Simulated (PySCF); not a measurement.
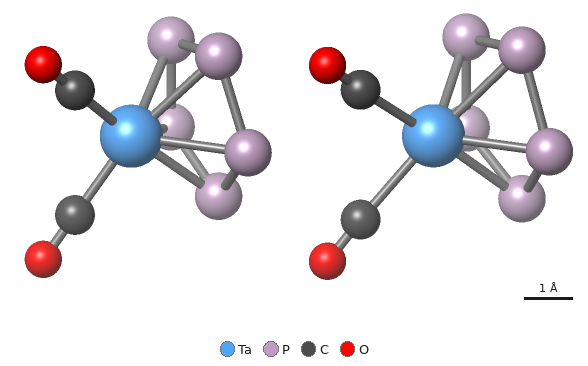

Two geometries of TaC2P5O2 (charge +2, multiplicity 3), drawn at one scale. One is the start of a relaxation, the other its converged end. Style: ball-and-stick. Shown at a tilt.

All numbers below come from UKS r2SCAN, Ta def2-SVP with ECP60, P def2-SVP, C def2-SVP, O def2-SVP; non-relativistic Hamiltonian with scalar-relativistic core potentials; density fitting in PySCF 2.14.0. Settings: symmetry kept (Cs).

Which of the two is the end point?

The right one is the relaxed one. The largest moves after the best rigid fit, 0.23 Å, are those of P atoms. By element the largest moves are P 0.23 Å, O 0.21 Å, C 0.20 Å, Ta 0.17 Å. Near-neighbour distances that change, for instance: C–Ta 2.042 → 2.335 Å, P–P 2.116 → 2.221 Å, P–Ta 2.540 → 2.637 Å, P–P 2.116 → 2.191 Å. Among the angles between lasting bonds that change: Ta–P–P 65.4° → 61.8°, Ta–C–O 180.0° → 176.7°, Ta–P–P 65.4° → 62.6°. Over 22 geometry steps the energy falls by 27.7 kcal/mol. The largest force component goes from 4 to 0.011 eV/Å. The run took 6.4 min on 4 threads of Arm Neoverse V1, with other jobs on the host, peak memory 2 GiB.
